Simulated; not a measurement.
```
Ga As
1.0
     3.83300    0.00000    0.00000
    -1.91650    3.31948    0.00000
     0.00000    0.00000   28.00000
Ga As
1 1
Direct
  0.33333 0.66667 0.50511
  0.66667 0.33333 0.49489
```

A point of a scan over the structure, not its minimum; not relaxed (largest force 0.5 eV/Å); PAW files of the earlier set (soft_1).

The calculation used an electronic-structure code, DFT LDA, scalar-relativistic, plane waves, PAW.

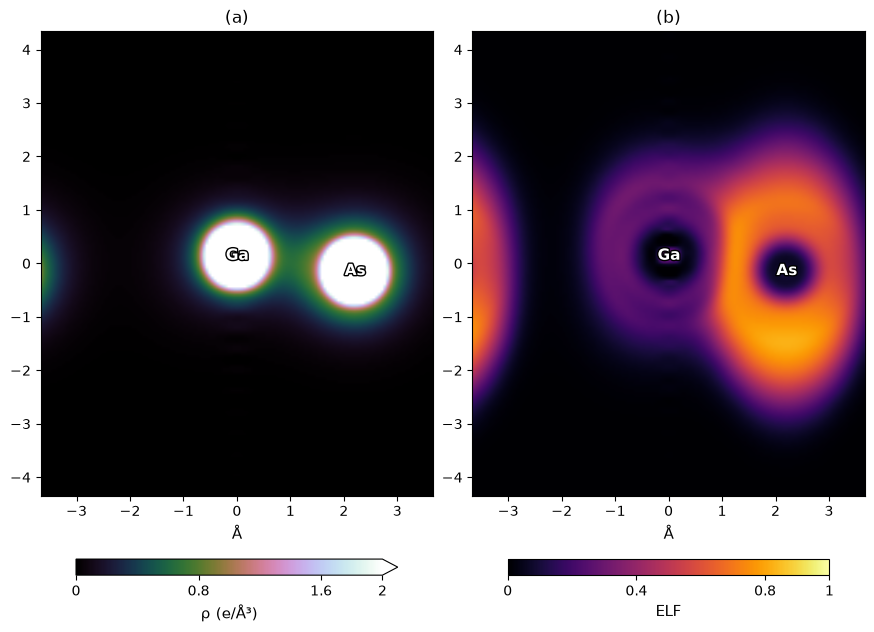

GaAs (slab). (a) valence charge density (pseudo); (b) ELF on the (110) plane of the calculation cell, a cut from vacuum to vacuum.

**What does the map show?**

- The section cuts through Ga and As sites.
- Ga–As (2.23 Å): ρ at the midpoint is about 0.68 e/Å³; the ELF peaks at about 0.75 between the atoms (a covalent bond).
- The density dies away to nearly zero in the vacuum.
- The ELF also peaks beside As, away from the bonds: lone-pair regions.

**Metal or insulator at this level of theory?**

It is gapped, with a Kohn–Sham gap of 1.6 eV on the k-point mesh (the band edges may lie off the mesh, which would make the gap smaller).

Run time: the LDA single point behind this (2 atoms in its input) needed 19 s of wall time on one thread of Arm Neoverse V1, with a peak memory of 0.46 GiB. Command: `dft run input.yaml --threads 1 --pin off --max-ram 3072MiB --backend cpu --events-out ev --progress --plain --runs-dir out`. The host was shared with other jobs. The program was a development build.
